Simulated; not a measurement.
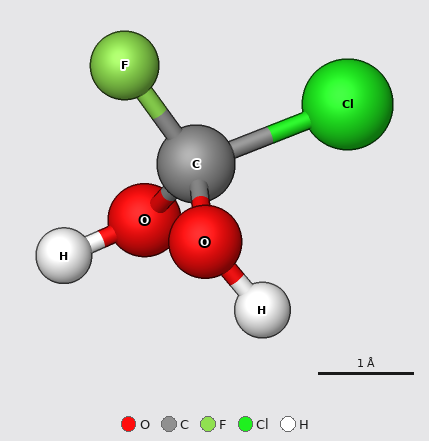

**Figure 1.** The input geometry (ball-and-stick view, seen at a tilt).

Run report: CH$_{2}$ClFO$_{2}$ (charge −1), single-point calculation

System: CH$_{2}$ClFO$_{2}$, charge −1, multiplicity 3.
Method: UKS wPBEh/def2-mTZVP.

The geometry comes from this level: PBE0-D4/def2-TZVP.

## Input file
```yaml
crystal:
  periodic: [false, false, false]
  atoms:
    - {symbol: O, position_ang: [-1.014326, 0.070546, 0.637650]}
    - {symbol: C, position_ang: [-0.052954, -0.102479, -0.311190]}
    - {symbol: O, position_ang: [1.217730, -0.108698, 0.177120]}
    - {symbol: F, position_ang: [-0.343490, -1.273807, -0.902019]}
    - {symbol: Cl, position_ang: [-0.100847, 1.181459, -1.554461]}
    - {symbol: H, position_ang: [-0.894127, 0.941251, 1.031851]}
    - {symbol: H, position_ang: [1.249315, -0.776173, 0.875247]}
basis:
  gaussian: {orbitals: def2-mTZVP}
total_charge: -1
magnetization: {spin_polarized: true, initial_magnetization: 2}
hamiltonian: {xc: {name: wPBEh}}
output: {forces: true}
```

Hardware: 2 threads of Arm Neoverse V1, 23 GiB of memory available, shared host.

Command:
```bash
dft run in.yaml --threads 2 --pin off --events-out ev --progress --plain --max-ram 4352MiB
```

## What the program printed
```
Error: a molecule whose nuclei and cores have a total charge of 50 cannot have a net charge of -1 together with 2 unpaired electrons
```

## What the run reported

- outcome: refused by the program

This input holds a deliberate fault: the charge and multiplicity don't fit the number of electrons. The program refused the input: “a molecule whose nuclei and cores have a total charge of 50 cannot have a net charge of -1 together with 2 unpaired electrons”

The run behind this (7 atoms in its input) lasted 0.05 s of wall time on 2 threads of Arm Neoverse V1. The machine was shared, so the time is rough. The program was a development build.
